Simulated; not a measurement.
# Bands of 1T-MnO₂ monolayer along high-symmetry lines by spin

1T-MnO₂ monolayer, with a = 2.884 Å in the plane. A PBE+U calculation by the program (a plane-wave cutoff of 420 eV and 18 × 18 × 1 k-points). The cell of 3 atoms carries a moment of 3.00 μB. Zero is the Fermi level, the same for both spins.

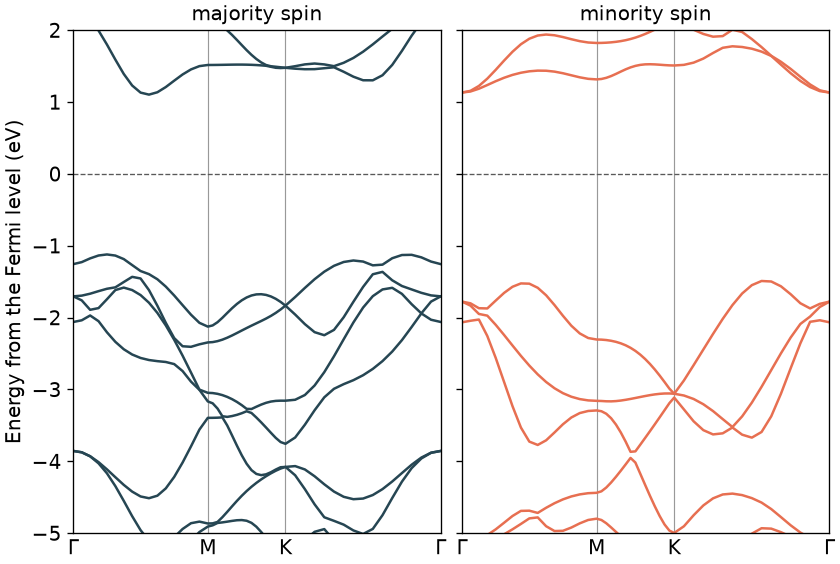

The majority spin has a gap of 2.22 eV at the Fermi level on these lines, from −1.12 to 1.10 eV. The minority spin has a gap of 2.62 eV at the Fermi level on these lines, from −1.49 to 1.13 eV. The bands are those of this one magnetic state; whether another order of the moments lies lower isn't tested here.

Run time: 22 s on 2 threads of Intel Xeon 6975P-C (Granite Rapids), shared host (SCF, bands and DOS, PBE+U-D3(BJ), spin-polarised, MnO2, 3 atoms, k-mesh 18×18×1, cutoff 420 eV).
